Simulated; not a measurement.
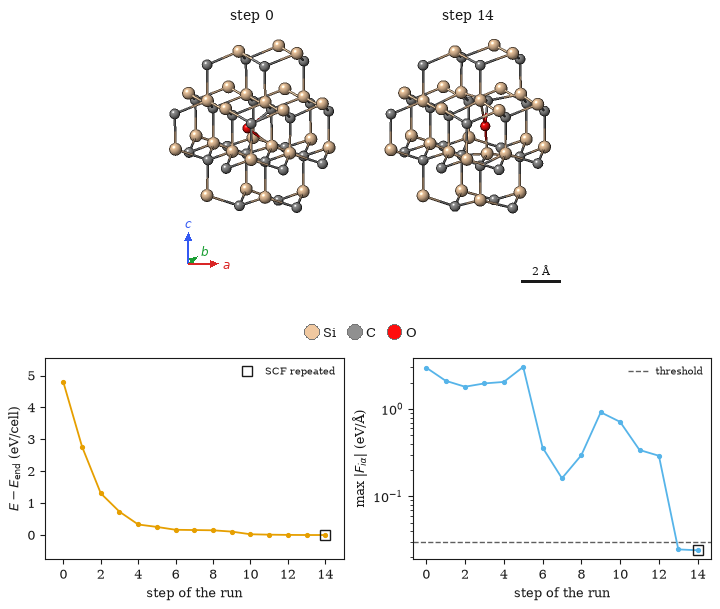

First and last geometry of a relaxation of a defect cell of composition Si$_{48}$C$_{48}$O, with the history of the run. Style: ball-and-stick. Shown: the atoms within 5.0 Å of the atom that moves most (axes of the cell of the calculation (origin shifted)), slightly off an axis.

All numbers below come from DFT, PBEsol, PAW, plane waves. (plane-wave cutoff 420 eV; k-point mesh 1 × 1 × 1; mesh shifted by (0.25, 0.25, 0.25); no spin polarisation; atoms relaxed in a fixed cell; force threshold 0.03 eV/Å; at most 80 steps)

> Read the history and describe the run.

It converged. The energy falls by 4.791 eV per cell of the calculation in 13 accepted moves (14 points after the start). Largest force component: 3 eV/Å at the start, 0.024 eV/Å at the end. 1 step only repeated the SCF at the same geometry. The largest move is that of the O atom, 1.15 Å roughly along +a. By element the largest moves are O 1.15 Å, C 0.46 Å, Si 0.39 Å. The lattice vectors keep their values. Some distances before and after: O–Si 2.288 → 3.306 Å, C–Si 1.942 → 2.788 Å, O–Si 2.221 → 2.822 Å, Si–Si 3.090 → 3.590 Å. Bond angles that change, for instance: Si–O–C 72.2° → 135.0°, C–Si–O 162.2° → 107.3°, Si–C–O 162.7° → 110.1°.

Timing: the run behind this (97 atoms in its input, 3 SCF iterations) took 19 s on one NVIDIA H100 GPU, with 4 threads of AMD EPYC 7R13. Command: `dft run in.yaml --threads 4 --pin off --max-ram 42750MiB --runs-dir r --events-out ev --progress --plain --backend cuda --devices 0, --max-vram 37GiB`. The host was shared, so the time is rough. The program was a development build.
